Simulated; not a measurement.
# interstitial Si in Si: molecular dynamics

Aim: see whether the interstitial stays in its void or moves on. The start is relaxed first. Runs: 210 steps of 2 fs at constant energy, with velocities drawn for 3000 K; 300 steps of 3 fs under a Nosé-Hoover thermostat at 2100 K. The host cell (diamond) has 16 atoms; the extra atom is the last.

All numbers below are computed with an electronic-structure code (DFT PBEsol, plane waves, PAW, scalar-relativistic, no spin polarisation).

## Step 1: Starting point

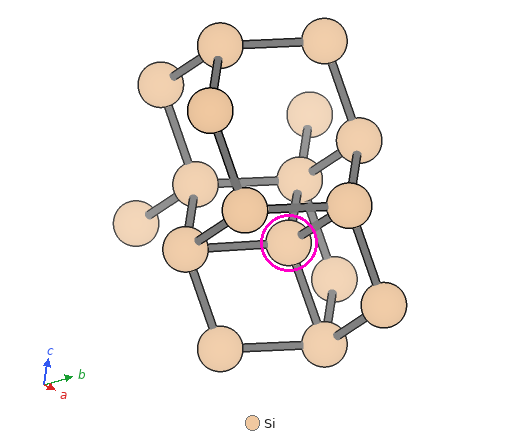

Start, viewed slightly off an axis; silicon light orange. Each atom of the cell is drawn once, at one copy chosen for all pictures, so bonds across the cell's faces may be missing. Ringed: Si17.

The coordinates stand in the first input below.

## Step 2: Relaxing the start

File input.yaml:

```yaml
accuracy: low
crystal:
  lattice:
    - [0.0, 5.43, 5.43]
    - [5.43, 0.0, 5.43]
    - [5.43, 5.43, 0.0]
  atoms:
    - { symbol: Si, position: [0.0, 0.0, 0.0] }
    - { symbol: Si, position: [0.125, 0.125, 0.125] }
    - { symbol: Si, position: [0.0, 0.0, 0.5] }
    - { symbol: Si, position: [0.125, 0.125, 0.625] }
    - { symbol: Si, position: [0.0, 0.5, 0.0] }
    - { symbol: Si, position: [0.125, 0.625, 0.125] }
    - { symbol: Si, position: [0.0, 0.5, 0.5] }
    - { symbol: Si, position: [0.125, 0.625, 0.625] }
    - { symbol: Si, position: [0.5, 0.0, 0.0] }
    - { symbol: Si, position: [0.625, 0.125, 0.125] }
    - { symbol: Si, position: [0.5, 0.0, 0.5] }
    - { symbol: Si, position: [0.625, 0.125, 0.625] }
    - { symbol: Si, position: [0.5, 0.5, 0.0] }
    - { symbol: Si, position: [0.625, 0.625, 0.125] }
    - { symbol: Si, position: [0.5, 0.5, 0.5] }
    - { symbol: Si, position: [0.625, 0.625, 0.625] }
    - { symbol: Si, position: [0.3692453, 0.8722671, 0.8815249] }
basis:
  ecutwfc: 420.0
kpoints:
  mp_grid: { grid: [2, 2, 2] }
hamiltonian:
  xc: pbesol
  pseudopotentials: { kind: paw, paw: { folder: soft_1 } }
scf:
  occupations: { method: fermi_dirac, width: 0.02 }
  lower_state_search: "off"
relax:
  f_tol: 0.08
  max_steps: 25
  adjacent_minimum: "off"
```

Started as:

```sh
dft run input.yaml --threads 1 --pin off --max-ram 3072MiB --backend cpu --events-out ev --progress --plain --runs-dir out
```

The program printed:

```text
Warning: <dir> the record states the generating functional pbe (its physics header spells it `PBE`), which answers neither for hamiltonian.xc's functional nor for the pbesol family's — results may be inconsistent (PPs are generated against a specific XC)
Warning: RAYON_NUM_THREADS=1 ignored (pool sized by the plan → 1); use --threads N
Engine: dft, aarch64-unknown-linux-gnu
Pseudopotentials: kind: paw
Pseudopotential: Si, paw, valence charge 4, recommended cutoff 420 eV (normal), <dir>
Functional definition: PBEsol
  exchange = pbesol_x
  correlation = pbesol_c
Crystal: 17 atoms, lattice volume = 320.206 Å³
Basis set: ecut = 420 eV, 6231 PW (Γ), exchange–correlation on 108×108×108 points (8 copies of the dense FFT grid, shifted against one another)
Bands: 51, of which v1, the nominal top of the filled ones, is band 34 counted from 1 (33 counted from 0)
Symmetry: 1 space group operations
Space group: P1 (ITA 1), of the structure as read, at distance tolerance 6.8e-5 Å
k-points: 8
Non-local potential: Si, projectors of the file, l = 0: 2, l = 1: 2, l = 2: 1
PAW form: soft (Blöchl's): semilocal exchange-correlation on the pseudo side does not see the compensation charge
PAW frozen core: Si, regenerated for the run's functional, and the local potential with it (the file was generated under x = pbe(κ = 0.804, μ = 0.2195149727645171), c = pbe(β = 0.06672455060314922))
PAW one-centre angular grid: Si, 110 points (default); XC on 64 Gauss nodes
Initial density: superposition of atomic densities (chi_scale 0.1, normalization cell)
Initial wavefunctions: pseudopotential atomic-orbital guess
Functional: x = pbesol(κ = 0.804, μ = 0.12345679012345678), c = pbesol(β = 0.046)
SCF iter   1: F=—  HF=-10563.476839 eV  |F-HF|=—  |Δ(HF+E_count)|=         —  Δρ=4.49e-2  dr2=6.57e0  ethr=3.10e-3  ⟨swp⟩=9.1  Hψ=2360  notcnv=0  defer=23
preconditioner: auto → Resta (q_TF=auto, 2.107 Å⁻¹)  ε∞=5.4  [insulator: Δε(μ)=0.090 eV  Ē_g=8.112 eV  σ=0.020 eV  W_gap=0.63  n_scr=58 (ndim 8)  ℏωp=17.1 eV  f_vac=0.000  D(μ)=8.71/eV (n_scr^D=58)  ε∞_Penn≈5.4]
SCF iter   2: F=—  HF=-10562.096503 eV  |F-HF|=—  |Δ(HF+E_count)|=    1.38e0  Δρ=2.54e-2  dr2=2.04e0  ethr=3.10e-3  ⟨swp⟩=3.5  Hψ=747  notcnv=0  defer=66
SCF iter   3: F=—  HF=-10561.498662 eV  |F-HF|=—  |Δ(HF+E_count)|=   5.98e-1  Δρ=2.23e-3  dr2=2.72e-2  ethr=3.00e-3  ⟨swp⟩=3.0  Hψ=662  notcnv=0  defer=67
SCF iter   4: F=—  HF=-10561.501980 eV  |F-HF|=—  |Δ(HF+E_count)|=   3.32e-3  Δρ=9.74e-4  dr2=3.60e-3  ethr=4.00e-5  ⟨swp⟩=3.9  Hψ=684  notcnv=0  defer=77
SCF iter   5: F=—  HF=-10561.504097 eV  |F-HF|=—  |Δ(HF+E_count)|=   2.12e-3  Δρ=1.44e-4  dr2=1.91e-4  ethr=5.30e-6  ⟨swp⟩=2.1  Hψ=536  notcnv=0  defer=77
SCF iter   6: F=-10561.504134 eV  HF=-10561.504134 eV  |F-HF|=6.93e-8  |Δ(HF+E_count)|=   3.71e-5  Δρ=2.83e-5  dr2=3.16e-6  ethr=1.47e-7  ⟨swp⟩=2.9  Hψ=1470  notcnv=0
SCF 1 converged in 6 iterations: F = -10561.504134 eV  dr2 = 3.16e-6
relax step   1: F+E_penalty+E_count = -10561.50413384 eV  Δ(F+E_penalty+E_count) = +0.000e0 eV  max|allowed force component| = 6.590e-1 eV/Å  Δτ_max = 0.0000 Å  (6 SCF iters, dr2 threshold 1.00e-4 eV, accepted)
Initial density: handed on by an earlier stage of this run
Initial wavefunctions: those handed on with the density
iter 1 solved again at ethr=6.16e-5 eV; its pass at ethr=3.10e-3 eV (dr2=4.19e-2 eV) is discarded
SCF iter   1: F=—  HF=-10561.626230 eV  |F-HF|=—  |Δ(HF+E_count)|=         —  Δρ=2.10e-3  dr2=4.88e-2  ethr=6.16e-5  ⟨swp⟩=2.2  Hψ=1262  notcnv=0  defer=77
preconditioner: auto → Resta (q_TF=auto, 2.107 Å⁻¹)  ε∞=5.6  [insulator: Δε(μ)=0.226 eV  Ē_g=7.955 eV  σ=0.020 eV  W_gap=0.69  n_scr=58 (ndim 8)  ℏωp=17.1 eV  f_vac=0.000  D(μ)=8.87/eV (n_scr^D=58)  ε∞_Penn≈5.6]
SCF iter   2: F=—  HF=-10561.616858 eV  |F-HF|=—  |Δ(HF+E_count)|=   9.37e-3  Δρ=8.08e-4  dr2=2.61e-3  ethr=6.16e-5  ⟨swp⟩=3.0  Hψ=587  notcnv=0  defer=77
SCF iter   3: F=—  HF=-10561.616371 eV  |F-HF|=—  |Δ(HF+E_count)|=   4.87e-4  Δρ=2.94e-4  dr2=2.36e-4  ethr=3.84e-6  ⟨swp⟩=2.1  Hψ=492  notcnv=0  defer=77
SCF iter   4: F=-10561.616340 eV  HF=-10561.616342 eV  |F-HF|=1.81e-6  |Δ(HF+E_count)|=   2.92e-5  Δρ=3.40e-5  dr2=6.10e-6  ethr=3.99e-8  ⟨swp⟩=3.5  Hψ=1459  notcnv=0
SCF 2 converged in 4 iterations: F = -10561.616340 eV  dr2 = 6.10e-6
relax step   2: F+E_penalty+E_count = -10561.61633979 eV  Δ(F+E_penalty+E_count) = -1.122e-1 eV  max|allowed force component| = 2.299e-1 eV/Å  Δτ_max = 0.0319 Å  (4 SCF iters, dr2 threshold 2.71e-5 eV, accepted)
SCF iter   1: F=—  HF=-10561.635935 eV  |F-HF|=—  |Δ(HF+E_count)|=         —  Δρ=1.36e-3  dr2=1.98e-2  ethr=2.69e-4  ⟨swp⟩=4.2  Hψ=979  notcnv=0  defer=77
preconditioner: auto → Resta (q_TF=auto, 2.107 Å⁻¹)  ε∞=5.6  [insulator: Δε(μ)=0.245 eV  Ē_g=7.951 eV  σ=0.020 eV  W_gap=0.72  n_scr=58 (ndim 8)  ℏωp=17.1 eV  f_vac=0.000  D(μ)=9.44/eV (n_scr^D=58)  ε∞_Penn≈5.6]
SCF iter   2: F=—  HF=-10561.632139 eV  |F-HF|=—  |Δ(HF+E_count)|=   3.80e-3  Δρ=5.25e-4  dr2=1.03e-3  ethr=2.92e-5  ⟨swp⟩=2.9  Hψ=571  notcnv=0  defer=77
SCF iter   3: F=—  HF=-10561.631969 eV  |F-HF|=—  |Δ(HF+E_count)|=   1.70e-4  Δρ=1.83e-4  dr2=8.14e-5  ethr=1.52e-6  ⟨swp⟩=2.1  Hψ=514  notcnv=0  defer=77
SCF iter   4: F=—  HF=-10561.631912 eV  |F-HF|=—  |Δ(HF+E_count)|=   5.71e-5  Δρ=2.90e-5  dr2=3.27e-6  ethr=1.20e-7  ⟨swp⟩=2.2  Hψ=551  notcnv=0  defer=77
SCF iter   5: F=—  HF=-10561.631911 eV  |F-HF|=—  |Δ(HF+E_count)|=   2.11e-7  Δρ=5.23e-6  dr2=1.27e-7  ethr=4.80e-9  ⟨swp⟩=2.2  Hψ=572  notcnv=0  defer=77
SCF iter   6: F=-10561.631911 eV  HF=-10561.631911 eV  |F-HF|=4.17e-9  |Δ(HF+E_count)|=   2.26e-8  Δρ=1.34e-6  dr2=1.32e-8  ethr=1.47e-10  ⟨swp⟩=4.0  Hψ=1250  notcnv=0
SCF 3 converged in 6 iterations: F = -10561.631911 eV  dr2 = 1.32e-8
relax step   3: F+E_penalty+E_count = -10561.63191149 eV  Δ(F+E_penalty+E_count) = -1.557e-2 eV  max|allowed force component| = 2.389e-2 eV/Å  Δτ_max = 0.0304 Å  (6 SCF iters, accepted)
SCF converged after 6 iterations
Free energy (F): -10561.631911 eV
Harris-Foulkes:  -10561.631911 eV  (|F-HF|=4.17e-9)
Internal energy: -10561.620482 eV  (E = F + TS)
E sigma→0 (E₀):  -10561.626197 eV
Entropy (-TS):   -0.011430 eV (-0.672 meV/atom)
Fermi energy:    7.203671 eV
--- Per-component energies (eV) ---
  E_band       = 108.772891
  E_kinetic    = 703.129079
  E_local      = -404.693788  (includes V_loc(G=0)·N_el)
  E_nonlocal   = 390.201927
  E_hartree    = 133.321540
  E_xc         = -956.318042
  E_vxc        = -819.978783  (∫ρ·V_xc dr)
  E_paw        = -8461.175254  (= ΣΔE_a)
  E_vpaw       = -26.529098  (= ΣTr[D̂ρ^β])
  E_aug_tail   = 0.000643  (compensation charges beyond the density's cutoff)
  E_ewald      = -1966.623118
  E_core_change = 0.536532  (= ΣΔE_core)
  E_smearing   = -0.011430  (= −TS)
  E_closure    = 0.000000  (closes the sum)
  Σ components = -10561.631911   (vs F -10561.631911, Δ=0.00e0)
--- Forces (eV/Å), atoms counted from 1 ---
  atom   1  Si     0.00088931    -0.00014469    -0.00324847
  atom   2  Si    -0.01233092     0.00515037     0.00143962
  atom   3  Si    -0.02262584     0.02157111    -0.01737237
  atom   4  Si    -0.00493374     0.01500754     0.00321227
  atom   5  Si    -0.01942891    -0.01891137     0.01915601
  atom   6  Si    -0.00057659     0.00258433     0.01363007
  atom   7  Si     0.01880304     0.02007995     0.02084233
  atom   8  Si     0.00086755     0.00005495    -0.00208896
  atom   9  Si     0.00875979     0.00713953     0.00558930
  atom  10  Si     0.00132566     0.00004521    -0.00287526
  atom  11  Si    -0.01252750    -0.01373422     0.01170016
  atom  12  Si    -0.00052328    -0.00137657    -0.02388985
  atom  13  Si    -0.00140446     0.00196033    -0.00603791
  atom  14  Si     0.00403211    -0.01278936    -0.00051861
  atom  15  Si     0.02131225    -0.02315650    -0.01837007
  atom  16  Si     0.01731385    -0.00392063     0.00134570
  atom  17  Si     0.00104455     0.00043859    -0.00250738
  max |Σ_I F_I| component: 6.57e-6 eV/Å
--- Relaxed structure (3 steps of the walk, 3 accepted, 0 SCFs on fresh bases) ---
  F+E_penalty+E_count = -10561.63191149 eV   max|allowed force component| = 2.389e-2 eV/Å
  atoms:
    - { symbol: Si, position: [-0.0072357267071113986, 0.002131325170374154, 0.0026654189202028403] }
    - { symbol: Si, position: [0.12149680547467824, 0.12810626557646126, 0.12818993286172345] }
    - { symbol: Si, position: [0.0001975665038527205, -0.001155164000617214, 0.5005397999644886] }
    - { symbol: Si, position: [0.12137896729026931, 0.12802523348161865, 0.6225031640152133] }
    - { symbol: Si, position: [0.0002784258304056597, 0.5004177902319789, -0.0013217805271198146] }
    - { symbol: Si, position: [0.1215348277722591, 0.6218132342721853, 0.1283332500898483] }
    - { symbol: Si, position: [0.00021855641483081722, 0.5003321593341266, 0.5006600459939499] }
    - { symbol: Si, position: [0.12505024960478556, 0.6250497898759937, 0.6248996827688063] }
    - { symbol: Si, position: [0.5017993707109452, 0.001976982810775574, 0.002317136700654976] }
    - { symbol: Si, position: [0.6241409545664944, 0.12452272167218059, 0.1260925077491843] }
    - { symbol: Si, position: [0.5015925731395582, 0.0017341426114443337, 0.4947814258936644] }
    - { symbol: Si, position: [0.6279614339467028, 0.1280327135276108, 0.6222096232657424] }
    - { symbol: Si, position: [0.5018952100698599, 0.4931622665253229, 0.0025641435536696844] }
    - { symbol: Si, position: [0.6279772349116954, 0.621728108579757, 0.12813499217372415] }
    - { symbol: Si, position: [0.4988489129449271, 0.5002789959341121, 0.5004852832213531] }
    - { symbol: Si, position: [0.627938091020738, 0.6215695295688407, 0.6224146821278691] }
    - { symbol: Si, position: [0.3741718465051095, 0.8745410048278354, 0.876055591227026] }
```

It took 16 s on 1 thread of Arm Neoverse V1, shared host; peak memory 0.48 GiB.

The steps of the relaxation:

| step | energy from step 1 (eV/cell) | largest force component (eV/Å) |
| --- | --- | --- |
| 1 | 0.0000 | 0.6590 |
| 2 | -0.1122 | 0.2299 |
| 3 | -0.1278 | 0.0239 |

Step 1 is the start.

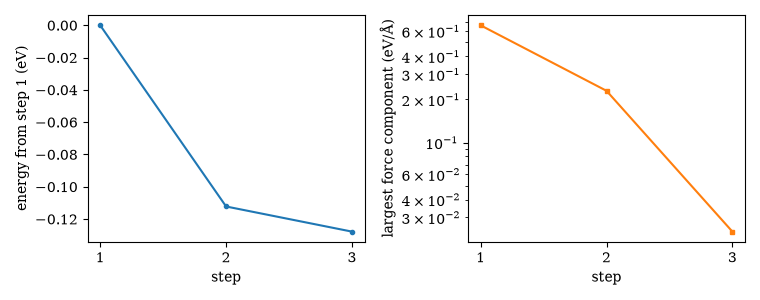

How energy and force went from step to step.

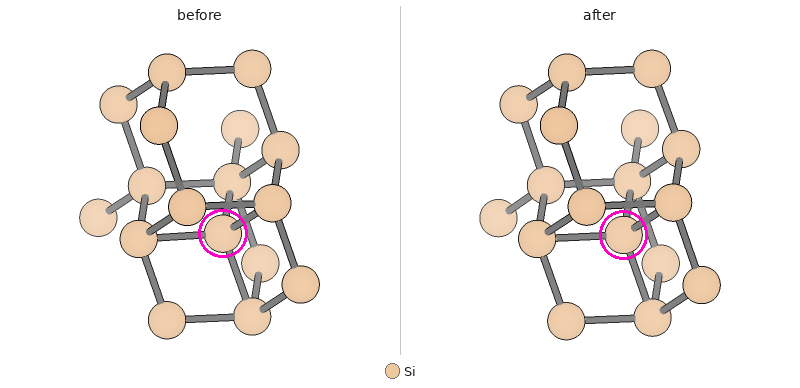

Before and after, at one scale. Each atom of the cell is drawn once, at one copy chosen for all pictures, so bonds across the cell's faces may be missing.

Largest move: Si1, 0.05 Å.

## Step 3: Run 1

210 steps of 2 fs at constant energy, with velocities drawn for 3000 K, from the relaxed start.

File input.yaml:

```yaml
accuracy: low
crystal:
  lattice:
    - [0.0, 5.43, 5.43]
    - [5.43, 0.0, 5.43]
    - [5.43, 5.43, 0.0]
  atoms:
    - { symbol: Si, position: [-0.00723573, 0.00213133, 0.00266542] }
    - { symbol: Si, position: [0.12149681, 0.12810627, 0.12818993] }
    - { symbol: Si, position: [0.00019757, -0.00115516, 0.5005398] }
    - { symbol: Si, position: [0.12137897, 0.12802523, 0.62250316] }
    - { symbol: Si, position: [0.00027843, 0.50041779, -0.00132178] }
    - { symbol: Si, position: [0.12153483, 0.62181323, 0.12833325] }
    - { symbol: Si, position: [0.00021856, 0.50033216, 0.50066005] }
    - { symbol: Si, position: [0.12505025, 0.62504979, 0.62489968] }
    - { symbol: Si, position: [0.50179937, 0.00197698, 0.00231714] }
    - { symbol: Si, position: [0.62414095, 0.12452272, 0.12609251] }
    - { symbol: Si, position: [0.50159257, 0.00173414, 0.49478143] }
    - { symbol: Si, position: [0.62796143, 0.12803271, 0.62220962] }
    - { symbol: Si, position: [0.50189521, 0.49316227, 0.00256414] }
    - { symbol: Si, position: [0.62797723, 0.62172811, 0.12813499] }
    - { symbol: Si, position: [0.49884891, 0.500279, 0.50048528] }
    - { symbol: Si, position: [0.62793809, 0.62156953, 0.62241468] }
    - { symbol: Si, position: [0.37417185, 0.874541, 0.87605559] }
basis:
  ecutwfc: 420.0
kpoints:
  mp_grid: { grid: [2, 2, 2] }
hamiltonian:
  xc: pbesol
  pseudopotentials: { kind: paw, paw: { folder: soft_1 } }
scf:
  occupations: { method: fermi_dirac, width: 0.02 }
  lower_state_search: "off"
md:
  timestep: 2
  n_steps: 210
  ensemble: nve
  temperature: 3000.0
  initial_velocities: maxwell_boltzmann
  seed: 48013
```

Started as:

```sh
dft run input.yaml --threads 1 --pin off --max-ram 3072MiB --backend cpu --events-out ev --progress --plain --runs-dir out
```

The program printed, cut to the lines that bear on the results:

```text
Warning: md: disabling space-group detection — thermal motion breaks the input geometry's symmetry, so no spatial operation reduces the k-mesh or symmetrises the density; time reversal is kept, so that k and −k are solved as one point where they differ and the mesh holds both, and exact [...]
Warning: <dir> the record states the generating functional pbe (its physics header spells it `PBE`), which answers neither for hamiltonian.xc's functional nor for the pbesol family's — results may be inconsistent (PPs are generated against a specific XC)
Warning: RAYON_NUM_THREADS=1 ignored (pool sized by the plan → 1); use --threads N
[...]
[... 1 set-up line as earlier in the session ...]
[...]
md step     5: t =    10.00 fs  T =  1998.1 K  F+E_penalty+E_count = -10559.54407913 eV  E_kin = 4.132468 eV  conserved = -10555.41161158 eV  (6 SCF iters)
[...]
md step    10: t =    20.00 fs  T =  1130.5 K  F+E_penalty+E_count = -10557.74300261 eV  E_kin = 2.338067 eV  conserved = -10555.40493556 eV  (7 SCF iters)
[...]
md step    15: t =    30.00 fs  T =  1567.3 K  F+E_penalty+E_count = -10558.65402253 eV  E_kin = 3.241514 eV  conserved = -10555.41250809 eV  (4 SCF iters)
[...]
md step    19: t =    38.00 fs  T =  1971.0 K  F+E_penalty+E_count = -10559.49197745 eV  E_kin = 4.076261 eV  conserved = -10555.41571628 eV  (5 SCF iters)
md step    20: t =    40.00 fs  T =  2012.2 K  F+E_penalty+E_count = -10559.57765162 eV  E_kin = 4.161539 eV  conserved = -10555.41611229 eV  (7 SCF iters)
```

## Step 4: The log goes on: dynamics from the start

The log, continued, cut to the lines that bear on the results:

```text
md step    21: t =    42.00 fs  T =  2021.4 K  F+E_penalty+E_count = -10559.59669921 eV  E_kin = 4.180540 eV  conserved = -10555.41615913 eV  (5 SCF iters)
[...]
md step    33: t =    66.00 fs  T =   973.8 K  F+E_penalty+E_count = -10557.42201815 eV  E_kin = 2.013887 eV  conserved = -10555.40813105 eV  (4 SCF iters)
[...]
  atom   5  Si    -0.13790961     1.66603776    -0.18787056
  atom   6  Si    -0.70078487    -1.16343893     0.79102714
  atom   7  Si     0.17997099    -0.06419237    -0.39311460
  atom   8  Si     1.01504020    -0.68247280    -0.38939207
[...]
--- Band table (eV; the first three rows and the last of 8) ---
[...]
--- MD trajectory: 210 steps, t = 0.0 → 420.0 fs ---
  final state: T = 1478.2 K   F+E_penalty+E_count = -10558.46807570 eV   E_kin = 3.057055 eV
  conserved energy: peak-to-peak 2.447e-2 eV (1.439e-3 eV/atom) over 420.0 fs
```

Wall time 16 min (1 thread of Arm Neoverse V1, shared host); peak memory 0.56 GiB.

(Continued in part 2 of 3.)
